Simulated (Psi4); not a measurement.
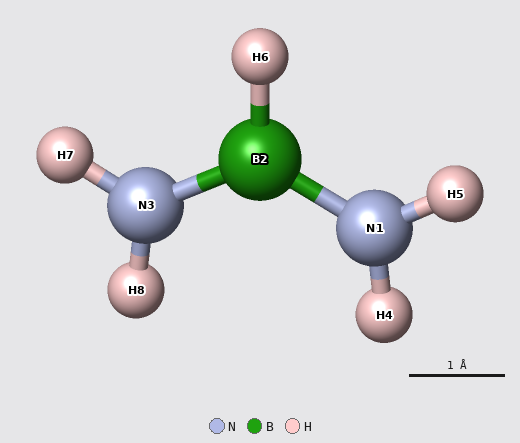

Figure 1. The input geometry (ball-and-stick view, seen at a tilt; atoms are numbered from 1 in the order of the input).

## Run report: BN2H5, single-point calculation (part 1 of 2)

System: BN2H5, multiplicity 3.
Method: MP3/6-311+G**, UHF (Psi4 1.11).

The geometry is that of the parent species in another charge or spin state. The geometry comes from this level: PBE0-D4/def2-TZVP.

The input (input.json):
```
{
 "schema_name": "qcschema_input",
 "schema_version": 1,
 "molecule": {
  "schema_name": "qcschema_molecule",
  "schema_version": 2,
  "symbols": ["N", "B", "N", "H", "H", "H", "H", "H"],
  "geometry": [-1.83492407, 0.97604354, -1.09811985, 0.36698481, 0.73056812, 0.37889009, 1.6028657, -1.59719652, 0.75853607, -2.69626123, -0.46203804, -1.9906375, -2.69078103, 2.64731733, -1.34869754, 1.22775506, 2.58627917, 1.35682336, 3.16850379, -1.73817009, 1.81583783, 1.02990074, -3.25089585, 0.02192082],
  "molecular_charge": 0,
  "molecular_multiplicity": 3,
  "fix_symmetry": "c1",
  "fix_com": true,
  "fix_orientation": true
 },
 "driver": "energy",
 "model": {
  "method": "mp3",
  "basis": "6-311+G**"
 },
 "keywords": {
  "reference": "uhf",
  "puream": true,
  "e_convergence": 1e-09,
  "d_convergence": 1e-08,
  "scf_type": "pk",
  "num_frozen_docc": 3,
  "maxiter": 200,
  "mp_type": "conv"
 }
}
```

Launched with:
```bash
psi4 --qcschema input.json -n 1 --memory 1600MB
```

Output:
```
Psi4 1.11 release

   => Loading Basis Set <=

    Name: 6-311+G**
    Role: ORBITAL
    Keyword: BASIS

         ---------------------------------------------------------
                                   SCF
                              UHF Reference
                        1 Threads,   1525 MiB Core
         ---------------------------------------------------------

  ==> Geometry <==

    Molecular point group: c1
    Full point group: C1

    Geometry (in Bohr), charge = 0, multiplicity = 3:

       Center              X                  Y                   Z               Mass
    ------------   -----------------  -----------------  -----------------  -----------------
         N           -1.834924070000     0.976043540000    -1.098119850000    14.003074004430
         B            0.366984810000     0.730568120000     0.378890090000    11.009305360000
         N            1.602865700000    -1.597196520000     0.758536070000    14.003074004430
         H           -2.696261230000    -0.462038040000    -1.990637500000     1.007825032230
         H           -2.690781030000     2.647317330000    -1.348697540000     1.007825032230
         H            1.227755060000     2.586279170000     1.356823360000     1.007825032230
         H            3.168503790000    -1.738170090000     1.815837830000     1.007825032230
         H            1.029900740000    -3.250895850000     0.021920820000     1.007825032230

  Running in c1 symmetry.

  Rotational constants: A =      1.77754  B =      0.30362  C =      0.25937 [cm^-1]
  Rotational constants: A =  53289.29507  B =   9102.36871  C =   7775.68273 [MHz]
  Nuclear repulsion =   68.852594849825280

  Charge       = 0
  Multiplicity = 3
  Electrons    = 24
  Nalpha       = 13
  Nbeta        = 11

  ==> Algorithm <==

  SCF Algorithm Type is PK.
  DIIS enabled.
  MOM disabled.
  Fractional occupation disabled.
  Guess Type is SAD.
  Energy threshold   = 1.00e-09
  Density threshold  = 1.00e-08
  Integral threshold = 1.00e-12

  ==> Primary Basis <==

  Basis Set: 6-311+G**
    Blend: 6-311+G**
    Number of shells: 50
    Number of basis functions: 96
    Number of Cartesian functions: 99
    Spherical Harmonics?: true
    Max angular momentum: 2

  ==> Integral Setup <==

  Using in-core PK algorithm.
   Calculation information:
      Number of atoms:                   8
      Number of AO shells:              50
      Number of primitives:             87
      Number of atomic orbitals:        99
      Number of basis functions:        96

      Integral cutoff                 1.00e-12
      Number of threads:                 1

  Performing in-core PK
  Using 21682992 doubles for integral storage.
  We computed 778211 shell quartets total.
  Whereas there are 813450 unique shell quartets.

  ==> DiskJK: Disk-Based J/K Matrices <==

    J tasked:                  Yes
    K tasked:                  Yes
    wK tasked:                  No
    Memory [MiB]:             1144
    Schwarz Cutoff:          1E-12

  Minimum eigenvalue in the overlap matrix is 1.2165105041E-03.
  Reciprocal condition number of the overlap matrix is 1.5136459402E-04.
    Using symmetric orthogonalization.

  ==> Pre-Iterations <==

  SCF Guess: Superposition of Atomic Densities via on-the-fly atomic UHF (no occupation information).

   -------------------------
    Irrep   Nso     Nmo
   -------------------------
     A         96      96
   -------------------------
    Total      96      96
   -------------------------

  ==> Iterations <==

                        Total Energy        Delta E     RMS |[F,P]|

   @UHF iter SAD:  -135.66713062437418   -1.35667e+02   0.00000e+00
   @UHF iter   1:  -136.21125351134350   -5.44123e-01   5.54078e-03 DIIS/ADIIS
   @UHF iter   2:  -136.34144664443977   -1.30193e-01   2.73046e-03 DIIS/ADIIS
   @UHF iter   3:  -136.37340613259454   -3.19595e-02   4.94596e-04 DIIS/ADIIS
   @UHF iter   4:  -136.37691435785891   -3.50823e-03   2.15753e-04 DIIS/ADIIS
   @UHF iter   5:  -136.37807818226935   -1.16382e-03   1.47972e-04 DIIS/ADIIS
   @UHF iter   6:  -136.37914990831337   -1.07173e-03   1.04052e-04 DIIS/ADIIS
   @UHF iter   7:  -136.38023640205645   -1.08649e-03   8.79886e-05 DIIS
   @UHF iter   8:  -136.38122565758289   -9.89256e-04   7.24703e-05 DIIS
   @UHF iter   9:  -136.38266122753970   -1.43557e-03   4.01393e-05 DIIS
   @UHF iter  10:  -136.38276993134900   -1.08704e-04   3.13298e-05 DIIS
   @UHF iter  11:  -136.38296245020592   -1.92519e-04   4.39489e-05 DIIS
   @UHF iter  12:  -136.38297665522879   -1.42050e-05   7.97694e-06 DIIS
   @UHF iter  13:  -136.38298572156322   -9.06633e-06   7.88830e-06 DIIS
   @UHF iter  14:  -136.38298705802256   -1.33646e-06   3.31310e-06 DIIS
   @UHF iter  15:  -136.38298707752878   -1.95062e-08   3.31823e-06 DIIS
   @UHF iter  16:  -136.38298661315122    4.64378e-07   2.64147e-06 DIIS
   @UHF iter  17:  -136.38298556323883    1.04991e-06   3.35142e-06 DIIS
   @UHF iter  18:  -136.38298583113720   -2.67898e-07   5.00842e-07 DIIS
   @UHF iter  19:  -136.38298583662757   -5.49036e-09   2.53484e-07 DIIS
   @UHF iter  20:  -136.38298583857625   -1.94868e-09   2.51117e-07 DIIS
   @UHF iter  21:  -136.38298583370883    4.86742e-09   2.22858e-07 DIIS
   @UHF iter  22:  -136.38298581906849    1.46403e-08   1.07014e-07 DIIS
   @UHF iter  23:  -136.38298581622740    2.84109e-09   3.60449e-08 DIIS
   @UHF iter  24:  -136.38298581620396    2.34479e-11   1.62731e-08 DIIS
   @UHF iter  25:  -136.38298581622138   -1.74225e-11   1.04022e-08 DIIS
   @UHF iter  26:  -136.38298581622507   -3.69482e-12   6.48518e-09 DIIS
  Energy and wave function converged.

  ==> Post-Iterations <==

   @Spin Contamination Metric:   7.522309295E-02
   @S^2 Expected:                2.000000000E+00
   @S^2 Observed:                2.075223093E+00
   @S   Expected:                1.000000000E+00
   @S   Observed:                1.000000000E+00

    Orbital Energies [Eh]
    ---------------------

    Alpha Occupied:

       1A    -15.688340     2A    -15.688261     3A     -7.627539
       4A     -1.313842     5A     -1.281959     6A     -0.827325
       7A     -0.802904     8A     -0.780689     9A     -0.716270
      10A     -0.643597    11A     -0.595638    12A     -0.521478
      13A     -0.075465

    Alpha Virtual:

      14A      0.013053    15A      0.043009    16A      0.066502
      17A      0.127826    18A      0.132256    19A      0.134136
      20A      0.161809    21A      0.174961    22A      0.182075
      23A      0.195210    24A      0.201530    25A      0.220456
      26A      0.223240    27A      0.264725    28A      0.282933
      29A      0.332642    30A      0.340293    31A      0.458799
      32A      0.465064    33A      0.536141    34A      0.543441
      35A      0.595588    36A      0.631682    37A      0.657417
      38A      0.658015    39A      0.728647    40A      0.768452
      41A      0.827723    42A      0.897802    43A      0.909337
      44A      0.932144    45A      0.954871    46A      0.999720
      47A      1.014220    48A      1.069847    49A      1.072649
      50A      1.207685    51A      1.224276    52A      1.343566
      53A      1.347332    54A      1.384987    55A      1.566238
      56A      1.646487    57A      1.779915    58A      1.783726
      59A      1.797657    60A      1.855987    61A      1.899946
      62A      1.951611    63A      1.963058    64A      2.067922
      65A      2.198471    66A      2.255488    67A      2.279333
      68A      2.322950    69A      2.426702    70A      2.429922
      71A      2.564062    72A      2.567742    73A      2.721837
      74A      2.738481    75A      2.741748    76A      2.742799
      77A      2.821914    78A      2.944121    79A      2.982430
      80A      3.012903    81A      3.046068    82A      3.093768
      83A      3.108136    84A      3.309969    85A      3.312090
      86A      3.447073    87A      3.750429    88A      4.162318
      89A      4.169748    90A      4.945157    91A      5.136020
      92A      5.177935    93A      5.205067    94A     15.584979
      95A     36.904602    96A     36.943170

    Beta Occupied:

       1A    -15.660839     2A    -15.660770     3A     -7.631804
       4A     -1.233005     5A     -1.188631     6A     -0.813875
       7A     -0.785012     8A     -0.760514     9A     -0.692143
      10A     -0.517159    11A     -0.399680

    Beta Virtual:

      12A     -0.072669    13A      0.030869    14A      0.048601
      15A      0.081594    16A      0.101265    17A      0.135035
      18A      0.136604    19A      0.168196    20A      0.179149
      21A      0.186166    22A      0.202037    23A      0.215008
      24A      0.229202    25A      0.233041    26A      0.276456
      27A      0.282233    28A      0.285821    29A      0.337335
      30A      0.344932    31A      0.467583    32A      0.474180
      33A      0.545121    34A      0.545861    35A      0.595954
      36A      0.633843    37A      0.666616    38A      0.668113
      39A      0.741436    40A      0.784060    41A      0.833338
      42A      0.919799    43A      0.968488    44A      0.980238
      45A      1.006380    46A      1.023130    47A      1.026445
      48A      1.083523    49A      1.106782    50A      1.229262
      51A      1.243881    52A      1.371711    53A      1.373309
      54A      1.390178    55A      1.570727    56A      1.654813
      57A      1.781606    58A      1.792677    59A      1.797096
      60A      1.865511    61A      1.911285    62A      1.954256
      63A      1.970819    64A      2.071016    65A      2.197787
      66A      2.276006    67A      2.312890    68A      2.334222
      69A      2.427342    70A      2.433073    71A      2.621739
      72A      2.624817    73A      2.735797    74A      2.745764
      75A      2.794206    76A      2.802288    77A      2.824761
      78A      2.947553    79A      2.983883    80A      3.012835
      81A      3.055013    82A      3.101451    83A      3.126694
      84A      3.333381    85A      3.342000    86A      3.458836
      87A      3.761431    88A      4.249169    89A      4.256385
      90A      4.961170    91A      5.153566    92A      5.196306
      93A      5.220103    94A     15.582089    95A     36.921914
      96A     36.960412

    Final Occupation by Irrep:
              A
    DOCC [    11 ]
    SOCC [     2 ]
    NA   [    13 ]
    NB   [    11 ]

  @UHF Final Energy:  -136.38298581622507

   => Energetics <=

    Nuclear Repulsion Energy =             68.8525948498252802
    One-Electron Energy =                -318.5644164177097650
    Two-Electron Energy =                 113.3288357516594118
    Total Energy =                       -136.3829858162250730

  UHF NO Occupations:
  HONO-2 :   11  A 1.9679758
  HONO-1 :   12  A 1.0000000
  HONO-0 :   13  A 1.0000000
  LUNO+0 :   14  A 0.0320242
  LUNO+1 :   15  A 0.0018644
  LUNO+2 :   16  A 0.0015985
  LUNO+3 :   17  A 0.0007463
```

Timing: the Psi4 run behind this (8 atoms in its input) took 26 s (wall time) on one thread of AMD EPYC 7R43 (Zen 3). The host was shared with other jobs, which can slow a run.
